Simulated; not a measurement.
# Layer-resolved density of states of V₂N(OH)₂ MXene bilayer

The density of states of V₂N(OH)₂ MXene bilayer, projected onto the atoms of each layer (PBE-D3(BJ), 18 × 18 k-points in the plane). Symbols along the top name the layers, the dashed line is the Fermi level. The brightest or darkest 1 % of values share one colour.

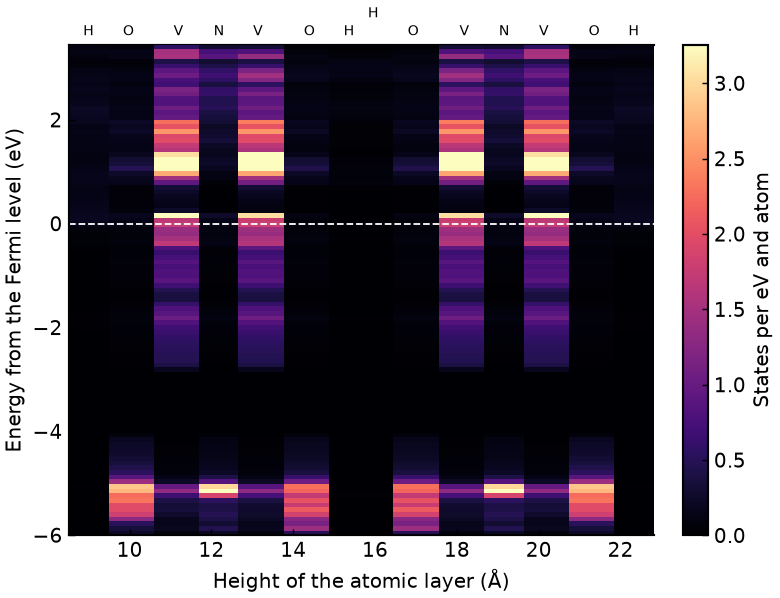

Within 1 eV of the Fermi level the V layers at 11.2, 13.1, 18.2 and 20.1 Å have the most states, 1.07 per eV and atom, and the H layers at 15.4 and 16.0 Å the fewest, 0.02. Only some of the empty bands were computed, so the map stops below the last of them and may lack states near its top. The sheet is a model: the run doesn't tell whether it can be made.

Run time: 96 s on 4 threads of Intel Xeon Platinum 8375C at 2.90GHz (Ice Lake), shared host (SCF, bands and DOS, PBE-D3(BJ), spin-polarised, V2H2NO2, 14 atoms, k-mesh 18×18×1, cutoff 420 eV).
